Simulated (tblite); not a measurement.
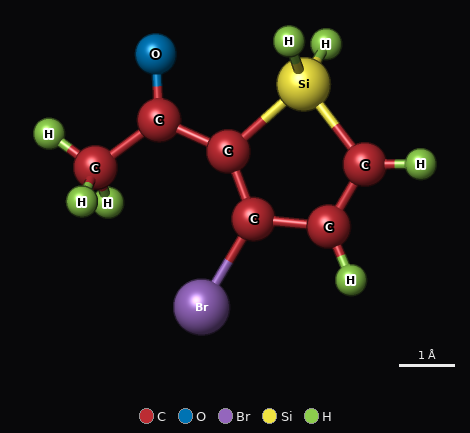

Fig. 1: The structure as given in the input (ball-and-stick view, seen at a tilt).

## Frequency calculation, with input and output: C$_{6}$H$_{7}$BrOSi

C$_{6}$H$_{7}$BrOSi, computed with GFN2-xTB harmonic vibrations, gas phase (tblite 0.8.0).

It belongs to a series of runs on one base structure; here: H replaced by Br and C(C)=O.

Input file:
```
{"job": {"kind": "ir", "xc": "GFN2-xTB", "basis": "xTB"}, "charge": 0, "multiplicity": 1}
C      2.601894    -0.141332    -0.398373
C      1.416213    -0.610406     0.395541
O      1.520514    -1.418056     1.304126
C      0.080783    -0.113339     0.110875
C     -0.438884     0.750815    -0.776830
Br     0.500101     1.724203    -2.116073
C     -1.875403     0.972522    -0.712741
C     -2.527272     0.280609     0.229268
Si    -1.313081    -0.800824     1.206685
H      2.706930     0.938867    -0.313926
H      3.501762    -0.623902    -0.024327
H      2.469649    -0.385640    -1.451016
H     -2.332420     1.663217    -1.406877
H     -3.591681     0.375884     0.360452
H     -1.532706    -2.224098     0.985485
H     -1.193999    -0.379577     2.596321
```

The first line tells a small driver script what to run in tblite; the rest is the geometry in Å.

Launched with:
```bash
OMP_NUM_THREADS=1 python <driver script> task.json out
```

Log:
```
mode    cm-1     km/mol
  1      32.4      5.39
  2     107.2      1.02
  3     127.9      9.13
  4     163.9      0.24
  5     199.3      3.66
  6     217.7      1.06
  7     258.5      0.39
  8     264.5      0.15
  9     341.7      3.29
 10     439.0     10.73
 11     451.7     18.27
 12     480.3     24.98
 13     544.7     22.92
 14     548.9     10.74
 15     601.8     19.05
 16     605.1     87.65
 17     648.7     18.95
 18     722.4    168.65
 19     737.0    123.40
 20     770.5     49.38
 21     811.9     15.29
 22     912.4      1.19
 23     946.4     16.67
 24     984.4     18.75
 25    1029.5     15.05
 26    1065.9     22.77
 27    1135.7     41.62
 28    1261.3    221.49
 29    1295.0     18.66
 30    1367.6     24.69
 31    1452.7     30.38
 32    1458.7     17.70
 33    1543.4    234.16
 34    1596.0    126.61
 35    1670.2    235.46
 36    2317.4    134.93
 37    2323.5    353.10
 38    3017.3      7.77
 39    3024.8     12.89
 40    3047.4     14.88
 41    3070.9     20.59
 42    3108.2     24.82
```

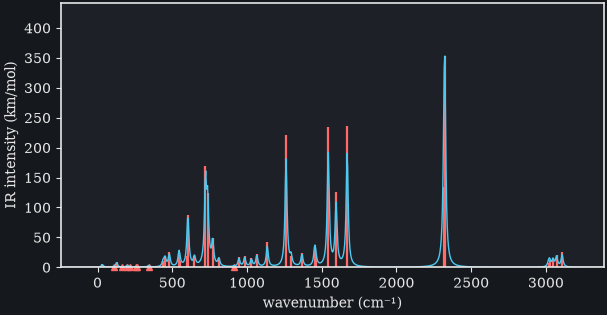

Fig. 2: Harmonic infrared spectrum, unscaled: sticks (degenerate modes added up, dark ones marked on the axis) with a Lorentzian envelope of 16 cm⁻¹ full width, scaled to the tallest stick. 42 modes from 32 to 3108 cm⁻¹, none imaginary. The strongest line is at 2324 cm⁻¹ (353 km/mol).

Summary:

```csv
quantity,value
outcome,converged
total energy,−713.8665 eV
zero-point energy,66.7660 kcal/mol
hardware,"1 CPU thread, shared host"
wall time,0.74 s
peak memory,0.17 GiB
```

Hardware used: one thread of Arm Neoverse V1. The machine was shared with other jobs.
